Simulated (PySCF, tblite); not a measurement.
# C2H3FO2, a complex of two parts: NMR shifts, interaction energy, infrared bands, spin-spin couplings and core binding energies, part 2 of 3

tblite 0.8.0 and PySCF 2.14.0. Atoms count from 0, parts from 1. The steps go on from the part before.

## 5. Interaction energy: wB97M-D3(BJ)/def2-TZVPD

The job: settings as JSON, then the geometry in Å.

```
{"job": {"kind": "inter", "xc": "wB97M-D3(BJ)", "basis": "def2-TZVPD", "pairs": false}, "charge": 0, "multiplicity": 1, "parts": [{"atoms": "0-4", "charge": 0, "multiplicity": 1}, {"atoms": "5-7", "charge": 0, "multiplicity": 1}]}
C      0.157989    -0.096228    -0.029384
F      1.475358    -0.351323    -0.358103
H      0.082728     0.012031     1.060887
H     -0.460810    -0.936170    -0.374161
H     -0.155405     0.834123    -0.523964
O      4.261453     0.259310     1.069536
C      3.305174     0.493780     1.679514
O      2.360437     0.737038     2.308992
```

Method: wB97M-D3(BJ)/def2-TZVPD interaction energy, counterpoise and uncorrected, gas phase.

The log of the run:

```text
part 1, own basis, geometry of the cluster
coarse grid: 17896 points
cycle   1  E = -139.7833871415  dE =  7.989e-03  |g| = 4.734e-01  |ddm| = 1.315e+00
cycle   2  E = -139.7800116009  dE =  3.376e-03  |g| = 5.554e-01  |ddm| = 4.694e-01
cycle   3  E = -139.8224209379  dE = -4.241e-02  |g| = 2.621e-02  |ddm| = 1.995e-01
cycle   4  E = -139.8225262151  dE = -1.053e-04  |g| = 8.631e-03  |ddm| = 1.978e-02
cycle   5  E = -139.8225417464  dE = -1.553e-05  |g| = 2.580e-03  |ddm| = 7.930e-03
cycle   6  E = -139.8225433260  dE = -1.580e-06  |g| = 3.092e-04  |ddm| = 2.326e-03
final grid: 38928 points
cycle   7  E = -139.8225413744  dE = -4.829e-08  |g| = 2.801e-04  |ddm| = 1.819e-03
cycle   8  E = -139.8225413767  dE = -2.301e-09  |g| = 2.920e-04  |ddm| = 3.215e-04
cycle   9  E = -139.8225413892  dE = -1.250e-08  |g| = 2.483e-05  |ddm| = 1.152e-04
cycle  10  E = -139.8225413894  dE = -1.640e-10  |g| = 1.024e-05  |ddm| = 3.279e-05
converged SCF energy = -139.8225413894

part 2, own basis, geometry of the cluster
coarse grid: 15544 points
cycle   1  E = -188.5651270162  dE =  6.322e-01  |g| = 8.900e-01  |ddm| = 1.626e+00
cycle   2  E = -188.5092053013  dE =  5.592e-02  |g| = 1.143e+00  |ddm| = 1.002e+00
cycle   3  E = -188.7157214685  dE = -2.065e-01  |g| = 3.929e-02  |ddm| = 4.977e-01
cycle   4  E = -188.7160035715  dE = -2.821e-04  |g| = 1.250e-02  |ddm| = 4.080e-02
cycle   5  E = -188.7160376334  dE = -3.406e-05  |g| = 4.187e-03  |ddm| = 8.359e-03
cycle   6  E = -188.7160400813  dE = -2.448e-06  |g| = 3.061e-03  |ddm| = 3.488e-03
final grid: 33624 points
cycle   7  E = -188.7160094179  dE =  2.021e-06  |g| = 4.744e-03  |ddm| = 3.425e-03
cycle   8  E = -188.7160038682  dE =  5.550e-06  |g| = 7.490e-03  |ddm| = 5.176e-03
cycle   9  E = -188.7160131667  dE = -9.298e-06  |g| = 6.017e-05  |ddm| = 3.169e-03
cycle  10  E = -188.7160131678  dE = -1.106e-09  |g| = 4.171e-05  |ddm| = 9.129e-05
cycle  11  E = -188.7160131682  dE = -3.736e-10  |g| = 1.193e-05  |ddm| = 2.429e-05
converged SCF energy = -188.7160131682

part 1, own basis, relaxed alone
coarse grid: 17896 points
cycle   1  E = -139.7838574917  dE =  1.337e-02  |g| = 4.709e-01  |ddm| = 1.316e+00
cycle   2  E = -139.7809389885  dE =  2.919e-03  |g| = 5.495e-01  |ddm| = 4.664e-01
cycle   3  E = -139.8223774988  dE = -4.144e-02  |g| = 2.624e-02  |ddm| = 1.974e-01
cycle   4  E = -139.8224821687  dE = -1.047e-04  |g| = 8.585e-03  |ddm| = 1.978e-02
cycle   5  E = -139.8224975142  dE = -1.535e-05  |g| = 2.583e-03  |ddm| = 7.887e-03
cycle   6  E = -139.8224990907  dE = -1.577e-06  |g| = 3.040e-04  |ddm| = 2.313e-03
final grid: 38928 points
cycle   7  E = -139.8224866900  dE = -4.215e-08  |g| = 2.712e-04  |ddm| = 1.450e-03
cycle   8  E = -139.8224866922  dE = -2.249e-09  |g| = 2.823e-04  |ddm| = 3.283e-04
cycle   9  E = -139.8224867039  dE = -1.166e-08  |g| = 2.400e-05  |ddm| = 1.109e-04
cycle  10  E = -139.8224867040  dE = -1.576e-10  |g| = 1.002e-05  |ddm| = 3.532e-05
converged SCF energy = -139.8224867040

part 2, own basis, relaxed alone
coarse grid: 15544 points
cycle   1  E = -188.5651214245  dE =  6.317e-01  |g| = 8.901e-01  |ddm| = 1.626e+00
cycle   2  E = -188.5091252028  dE =  5.600e-02  |g| = 1.144e+00  |ddm| = 1.002e+00
cycle   3  E = -188.7157487731  dE = -2.066e-01  |g| = 3.926e-02  |ddm| = 4.979e-01
cycle   4  E = -188.7160314589  dE = -2.827e-04  |g| = 1.227e-02  |ddm| = 4.081e-02
cycle   5  E = -188.7160663316  dE = -3.487e-05  |g| = 2.647e-03  |ddm| = 8.069e-03
cycle   6  E = -188.7160686076  dE = -2.276e-06  |g| = 4.308e-04  |ddm| = 2.752e-03
final grid: 33624 points
cycle   7  E = -188.7160594942  dE = -9.843e-08  |g| = 1.954e-04  |ddm| = 8.231e-04
cycle   8  E = -188.7160595037  dE = -9.445e-09  |g| = 1.517e-04  |ddm| = 1.935e-04
cycle   9  E = -188.7160595070  dE = -3.349e-09  |g| = 4.111e-05  |ddm| = 8.336e-05
cycle  10  E = -188.7160595075  dE = -5.041e-10  |g| = 2.075e-05  |ddm| = 3.598e-05
converged SCF energy = -188.7160595075

cluster
final grid: 72552 points
cycle   1  E = -328.5404562755  dE = -8.249e-04  |g| = 1.418e-02  |ddm| = 3.760e-01
cycle   2  E = -328.5404893076  dE = -3.303e-05  |g| = 1.529e-02  |ddm| = 5.111e-02
cycle   3  E = -328.5405284270  dE = -3.912e-05  |g| = 3.642e-03  |ddm| = 8.864e-03
cycle   4  E = -328.5405319019  dE = -3.475e-06  |g| = 1.385e-03  |ddm| = 5.443e-03
cycle   5  E = -328.5405323238  dE = -4.219e-07  |g| = 5.643e-04  |ddm| = 1.455e-03
cycle   6  E = -328.5405323838  dE = -5.999e-08  |g| = 7.469e-05  |ddm| = 4.175e-04
cycle   7  E = -328.5405323865  dE = -2.675e-09  |g| = 2.304e-05  |ddm| = 2.966e-04
cycle   8  E = -328.5405323867  dE = -2.480e-10  |g| = 6.547e-06  |ddm| = 7.150e-05
converged SCF energy = -328.5405323867

part 1 in the basis of the cluster
final grid: 72552 points
cycle   1  E = -139.8225941109  dE = -5.305e-05  |g| = 1.349e-03  |ddm| = 3.350e-01
cycle   2  E = -139.8225952477  dE = -1.137e-06  |g| = 2.269e-04  |ddm| = 4.586e-02
cycle   3  E = -139.8225952885  dE = -4.081e-08  |g| = 5.474e-05  |ddm| = 7.875e-03
cycle   4  E = -139.8225952890  dE = -5.081e-10  |g| = 3.004e-05  |ddm| = 1.482e-04
converged SCF energy = -139.8225952890

part 2 in the basis of the cluster
final grid: 72552 points
cycle   1  E = -188.7160377673  dE = -2.470e-05  |g| = 8.404e-04  |ddm| = 1.149e-01
cycle   2  E = -188.7160381017  dE = -3.344e-07  |g| = 1.223e-04  |ddm| = 1.349e-02
cycle   3  E = -188.7160381099  dE = -8.204e-09  |g| = 3.747e-05  |ddm| = 2.160e-03
cycle   4  E = -188.7160381101  dE = -1.955e-10  |g| = 1.552e-05  |ddm| = 6.479e-05
converged SCF energy = -188.7160381101

Interaction energy (kcal/mol)
  counterpoise       -2.137
  uncorrected        -2.187
  dispersion part    -0.946
  deformation        -0.005
  binding            -2.142

Decomposition of the uncorrected value (kcal/mol)
  electrostatic      -2.671
  Pauli               1.995
  orbital            -0.565
  dispersion         -0.946

Charge of each part in the cluster: 0.003 -0.003
```

It took 32 s on 1 thread of AMD EPYC 7R43, shared host; peak memory 0.66 GiB.

Contacts at this geometry (a selection, picked against the atoms' radii; other short pairs can be missing):

| atoms | distance (Å) | kind (by distance and angle) | angle (°) |
| --- | --- | --- | --- |
| F1···C6 | 2.87 | inside the van der Waals sum | – |

The decomposition goes in steps from the parts' own densities: electrostatics between them unchanged, then the rise on making their orbitals orthogonal (called Pauli here; it holds the exchange-correlation between the parts too, so it can be small or negative at long range), then orbital relaxation, then the dispersion term. Charges of the parts share the cluster's density out in proportion to the parts' own densities.

The SCF energies in the log hold no dispersion term; the tabulated energies do.

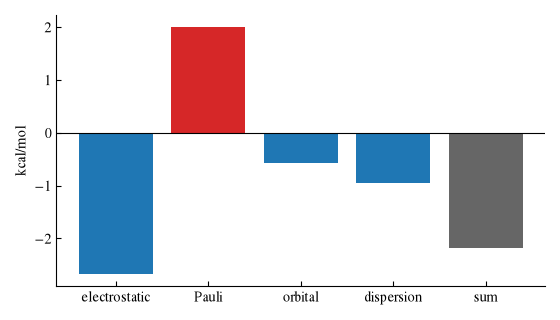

The terms of the uncorrected interaction energy.

The parts:

| part | SMILES | deformation (kcal/mol) | HOMO alone (eV) | charge in the cluster (e) |
| --- | --- | --- | --- | --- |
| 1 | CF | -0.03 | -12.42 | 0.003 |
| 2 | O=C=O | 0.03 | -13.16 | -0.003 |

A deformation below zero shows that the part was relaxed at another level.

## 6. Counterpoise and decomposition: PBE0-D3(BJ)/def2-TZVPD

The job: settings as JSON, then the geometry in Å.

```
{"job": {"kind": "inter", "xc": "PBE0", "basis": "def2-TZVPD", "disp": "d3bj"}, "charge": 0, "multiplicity": 1, "parts": [{"atoms": "0-4", "charge": 0, "multiplicity": 1}, {"atoms": "5-7", "charge": 0, "multiplicity": 1}]}
C      0.157989    -0.096228    -0.029384
F      1.475358    -0.351323    -0.358103
H      0.082728     0.012031     1.060887
H     -0.460810    -0.936170    -0.374161
H     -0.155405     0.834123    -0.523964
O      4.261453     0.259310     1.069536
C      3.305174     0.493780     1.679514
O      2.360437     0.737038     2.308992
```

Level: PBE0-D3(BJ)/def2-TZVPD interaction energy, counterpoise and uncorrected, gas phase.

The log of the run:

```text
part 1, own basis, geometry of the cluster
coarse grid: 4032 points
cycle   1  E = -139.6252837010  dE = -6.645e-03  |g| = 4.209e-01  |ddm| = 1.392e+00
cycle   2  E = -139.5927292011  dE =  3.255e-02  |g| = 6.454e-01  |ddm| = 5.219e-01
cycle   3  E = -139.6532881097  dE = -6.056e-02  |g| = 3.073e-02  |ddm| = 2.929e-01
cycle   4  E = -139.6534263018  dE = -1.382e-04  |g| = 1.052e-02  |ddm| = 2.046e-02
cycle   5  E = -139.6534491175  dE = -2.282e-05  |g| = 3.544e-03  |ddm| = 7.443e-03
cycle   6  E = -139.6534517374  dE = -2.620e-06  |g| = 1.935e-04  |ddm| = 2.400e-03
final grid: 38928 points
cycle   7  E = -139.6553584538  dE = -2.745e-05  |g| = 5.092e-03  |ddm| = 5.227e-02
cycle   8  E = -139.6553567310  dE =  1.723e-06  |g| = 6.063e-03  |ddm| = 6.223e-03
cycle   9  E = -139.6553639831  dE = -7.252e-06  |g| = 8.369e-04  |ddm| = 2.907e-03
cycle  10  E = -139.6553640809  dE = -9.775e-08  |g| = 1.915e-04  |ddm| = 5.007e-04
cycle  11  E = -139.6553640864  dE = -5.558e-09  |g| = 1.676e-05  |ddm| = 9.434e-05
cycle  12  E = -139.6553640865  dE = -3.797e-11  |g| = 1.387e-06  |ddm| = 1.394e-05
converged SCF energy = -139.6553640865

part 2, own basis, geometry of the cluster
coarse grid: 3264 points
cycle   1  E = -188.3417090398  dE =  6.368e-01  |g| = 8.425e-01  |ddm| = 1.641e+00
cycle   2  E = -188.1014723813  dE =  2.402e-01  |g| = 1.474e+00  |ddm| = 1.073e+00
cycle   3  E = -188.4668810924  dE = -3.654e-01  |g| = 2.730e-02  |ddm| = 6.459e-01
cycle   4  E = -188.4669716674  dE = -9.057e-05  |g| = 1.394e-02  |ddm| = 2.948e-02
cycle   5  E = -188.4669915792  dE = -1.991e-05  |g| = 9.785e-03  |ddm| = 1.046e-02
cycle   6  E = -188.4670080075  dE = -1.643e-05  |g| = 2.189e-03  |ddm| = 5.176e-03
cycle   7  E = -188.4670088382  dE = -8.307e-07  |g| = 1.539e-04  |ddm| = 1.113e-03
final grid: 33624 points
cycle   8  E = -188.4671855315  dE = -4.377e-06  |g| = 9.905e-03  |ddm| = 3.445e-02
cycle   9  E = -188.4671569608  dE =  2.857e-05  |g| = 1.642e-02  |ddm| = 1.029e-02
cycle  10  E = -188.4672009466  dE = -4.399e-05  |g| = 3.889e-04  |ddm| = 6.876e-03
cycle  11  E = -188.4672009755  dE = -2.890e-08  |g| = 6.742e-05  |ddm| = 2.826e-04
cycle  12  E = -188.4672009758  dE = -2.905e-10  |g| = 5.557e-05  |ddm| = 5.251e-05
cycle  13  E = -188.4672009764  dE = -5.556e-10  |g| = 4.171e-06  |ddm| = 2.630e-05
converged SCF energy = -188.4672009764

part 1, own basis, relaxed alone
coarse grid: 4032 points
cycle   1  E = -139.6261743318  dE = -2.107e-03  |g| = 4.186e-01  |ddm| = 1.389e+00
cycle   2  E = -139.5947843179  dE =  3.139e-02  |g| = 6.378e-01  |ddm| = 5.155e-01
cycle   3  E = -139.6537886993  dE = -5.900e-02  |g| = 3.078e-02  |ddm| = 2.880e-01
cycle   4  E = -139.6539270413  dE = -1.383e-04  |g| = 1.034e-02  |ddm| = 2.029e-02
cycle   5  E = -139.6539489295  dE = -2.189e-05  |g| = 3.543e-03  |ddm| = 7.332e-03
cycle   6  E = -139.6539515546  dE = -2.625e-06  |g| = 1.923e-04  |ddm| = 2.395e-03
final grid: 38928 points
cycle   7  E = -139.6553613100  dE = -2.792e-05  |g| = 5.062e-03  |ddm| = 5.106e-02
cycle   8  E = -139.6553595111  dE =  1.799e-06  |g| = 6.095e-03  |ddm| = 5.985e-03
cycle   9  E = -139.6553667477  dE = -7.237e-06  |g| = 8.165e-04  |ddm| = 2.879e-03
cycle  10  E = -139.6553668415  dE = -9.374e-08  |g| = 1.935e-04  |ddm| = 4.975e-04
cycle  11  E = -139.6553668472  dE = -5.684e-09  |g| = 1.718e-05  |ddm| = 9.553e-05
cycle  12  E = -139.6553668472  dE = -3.911e-11  |g| = 1.458e-06  |ddm| = 1.452e-05
converged SCF energy = -139.6553668472

part 2, own basis, relaxed alone
coarse grid: 3264 points
cycle   1  E = -188.3416532668  dE =  6.362e-01  |g| = 8.422e-01  |ddm| = 1.642e+00
cycle   2  E = -188.1014467801  dE =  2.402e-01  |g| = 1.474e+00  |ddm| = 1.074e+00
cycle   3  E = -188.4667588574  dE = -3.653e-01  |g| = 2.695e-02  |ddm| = 6.467e-01
cycle   4  E = -188.4668588436  dE = -9.999e-05  |g| = 1.108e-02  |ddm| = 2.904e-02
cycle   5  E = -188.4668825709  dE = -2.373e-05  |g| = 1.800e-03  |ddm| = 7.480e-03
cycle   6  E = -188.4668830399  dE = -4.690e-07  |g| = 2.180e-04  |ddm| = 1.167e-03
final grid: 33624 points
cycle   7  E = -188.4672290725  dE = -4.636e-06  |g| = 1.027e-02  |ddm| = 3.644e-02
cycle   8  E = -188.4671981837  dE =  3.089e-05  |g| = 1.706e-02  |ddm| = 1.063e-02
cycle   9  E = -188.4672456916  dE = -4.751e-05  |g| = 3.900e-04  |ddm| = 7.146e-03
cycle  10  E = -188.4672457191  dE = -2.746e-08  |g| = 1.169e-04  |ddm| = 2.873e-04
cycle  11  E = -188.4672457194  dE = -3.014e-10  |g| = 1.102e-04  |ddm| = 9.689e-05
cycle  12  E = -188.4672457216  dE = -2.203e-09  |g| = 2.709e-06  |ddm| = 5.016e-05
cycle  13  E = -188.4672457216  dE = -1.990e-12  |g| = 4.422e-07  |ddm| = 2.638e-06
converged SCF energy = -188.4672457216

cluster
final grid: 72552 points
cycle   1  E = -328.1246785196  dE = -8.807e-04  |g| = 1.926e-02  |ddm| = 3.422e-01
cycle   2  E = -328.1244591400  dE =  2.194e-04  |g| = 4.048e-02  |ddm| = 3.317e-02
cycle   3  E = -328.1247541181  dE = -2.950e-04  |g| = 4.111e-03  |ddm| = 1.913e-02
cycle   4  E = -328.1247563959  dE = -2.278e-06  |g| = 2.131e-03  |ddm| = 2.941e-03
cycle   5  E = -328.1247571662  dE = -7.703e-07  |g| = 3.884e-04  |ddm| = 1.111e-03
cycle   6  E = -328.1247571921  dE = -2.593e-08  |g| = 8.477e-05  |ddm| = 3.121e-04
cycle   7  E = -328.1247571935  dE = -1.412e-09  |g| = 2.010e-05  |ddm| = 6.920e-05
cycle   8  E = -328.1247571936  dE = -8.129e-11  |g| = 6.121e-06  |ddm| = 1.361e-05
converged SCF energy = -328.1247571936

part 1 in the basis of the cluster
final grid: 72552 points
cycle   1  E = -139.6554065960  dE = -4.266e-05  |g| = 3.754e-04  |ddm| = 2.938e-01
cycle   2  E = -139.6554066722  dE = -7.618e-08  |g| = 3.445e-05  |ddm| = 1.187e-02
cycle   3  E = -139.6554066725  dE = -3.216e-10  |g| = 2.411e-05  |ddm| = 5.864e-04
converged SCF energy = -139.6554066725

part 2 in the basis of the cluster
final grid: 72552 points
cycle   1  E = -188.4672272319  dE = -2.634e-05  |g| = 2.944e-04  |ddm| = 1.210e-01
cycle   2  E = -188.4672272720  dE = -4.004e-08  |g| = 4.593e-05  |ddm| = 4.795e-03
cycle   3  E = -188.4672272716  dE =  4.176e-10  |g| = 7.297e-05  |ddm| = 2.502e-04
cycle   4  E = -188.4672272724  dE = -8.615e-10  |g| = 6.491e-06  |ddm| = 3.285e-05
converged SCF energy = -188.4672272724

Interaction energy (kcal/mol)
  counterpoise       -2.064
  uncorrected        -2.108
  dispersion part    -0.732
  deformation         0.030
  binding            -2.034

Decomposition of the uncorrected value (kcal/mol)
  electrostatic      -2.478
  Pauli               1.705
  orbital            -0.602
  dispersion         -0.732

Charge of each part in the cluster: 0.003 -0.003
```

Run time: 16 s. Hardware: 1 thread of AMD EPYC 7R43, shared host; peak memory 0.63 GiB.

In short: -2.06 kcal/mol with counterpoise, basis-set superposition error 0.04.

## 7. Harmonic vibrations: PBE0-D3(BJ)/def2-SVPD

The job: settings as JSON, then the geometry in Å.

```
{"job": {"kind": "irdft", "xc": "PBE0", "basis": "def2-SVPD", "disp": "d3bj", "grid": 2}, "charge": 0, "multiplicity": 1, "parts": [{"atoms": "0-4", "charge": 0, "multiplicity": 1}, {"atoms": "5-7", "charge": 0, "multiplicity": 1}]}
C      0.157989    -0.096228    -0.029384
F      1.475358    -0.351323    -0.358103
H      0.082728     0.012031     1.060887
H     -0.460810    -0.936170    -0.374161
H     -0.155405     0.834123    -0.523964
O      4.261453     0.259310     1.069536
C      3.305174     0.493780     1.679514
O      2.360437     0.737038     2.308992
```

With the program's defaults for keys left out, this is: PBE0-D3(BJ)/def2-SVPD harmonic vibrations by differences of gradients, gas phase.

The log of the run:

```text
coarse grid: 7296 points
cycle   1  E = -327.5632987288  dE =  5.993e-01  |g| = 8.701e-01  |ddm| = 3.250e+00
cycle   2  E = -327.3249796457  dE =  2.383e-01  |g| = 1.466e+00  |ddm| = 1.727e+00
cycle   3  E = -327.7019974829  dE = -3.770e-01  |g| = 5.255e-02  |ddm| = 1.130e+00
cycle   4  E = -327.7019638287  dE =  3.365e-05  |g| = 5.455e-02  |ddm| = 7.452e-02
cycle   5  E = -327.7024686613  dE = -5.048e-04  |g| = 1.391e-02  |ddm| = 4.475e-02
cycle   6  E = -327.7025006222  dE = -3.196e-05  |g| = 5.459e-03  |ddm| = 1.309e-02
cycle   7  E = -327.7025057319  dE = -5.110e-06  |g| = 7.360e-04  |ddm| = 3.752e-03
final grid: 72552 points
cycle   8  E = -327.7602936300  dE = -7.953e-06  |g| = 1.142e-02  |ddm| = 4.351e-02
cycle   9  E = -327.7602582693  dE =  3.536e-05  |g| = 1.826e-02  |ddm| = 2.186e-02
cycle  10  E = -327.7603170995  dE = -5.883e-05  |g| = 1.006e-03  |ddm| = 1.334e-02
cycle  11  E = -327.7603173267  dE = -2.272e-07  |g| = 1.945e-04  |ddm| = 1.030e-03
cycle  12  E = -327.7603173319  dE = -5.275e-09  |g| = 9.083e-05  |ddm| = 1.870e-04
cycle  13  E = -327.7603173331  dE = -1.193e-09  |g| = 3.245e-05  |ddm| = 7.411e-05
cycle  14  E = -327.7603173333  dE = -1.489e-10  |g| = 1.753e-05  |ddm| = 3.432e-05
converged SCF energy = -327.7603173333

mode    cm-1     km/mol
  1      48.8      4.47
  2      53.2      0.63
  3      63.9      1.63
  4      93.3      1.41
  5     113.1      7.04
  6     674.7     48.84
  7     686.4     30.71
  8    1082.1    110.24
  9    1190.0      0.77
 10    1191.6      0.46
 11    1411.7      0.20
 12    1452.8      0.82
 13    1461.5      7.03
 14    1465.0      6.64
 15    2501.4    684.16
 16    3056.1     32.06
 17    3160.7     19.20
 18    3170.6     14.00
```

Run time: 4.7 min. Hardware: 1 thread of AMD EPYC 7R43, shared host; peak memory 0.63 GiB.

The strongest bands and the atoms that carry them:

| cm⁻¹ | km/mol | atoms |
| --- | --- | --- |
| 675 | 48.8 | C6 72 %, O7 14 %, O5 14 % |
| 686 | 30.7 | C6 73 %, O7 14 %, O5 13 % |
| 1082 | 110.2 | C0 52 %, F1 43 % |
| 2501 | 684.2 | C6 73 %, O5 14 %, O7 13 % |
| 3056 | 32.1 | H4 36 %, H3 34 %, H2 28 % |
| 3161 | 19.2 | H4 50 %, H3 39 % |

Strongest bands of the parts alone (cm⁻¹, km/mol): part 1: 1094 (114), 3050 (34), 3158 (22); part 2: 684 (33), 684 (33), 2501 (717).

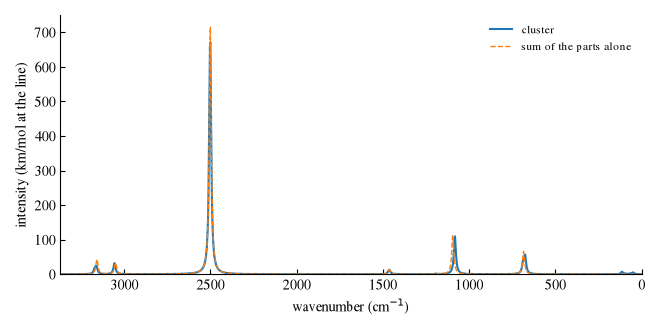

Infrared spectrum, unscaled, lines 14 cm⁻¹ wide, with the parts alone dashed.

On forming the cluster at 298.15 K and 1 atm (harmonic, kcal/mol): zero-point energy +0.54, all enthalpy terms beyond the electronic energy +0.93, −TΔS +6.30.

[end of part 2 of 3]
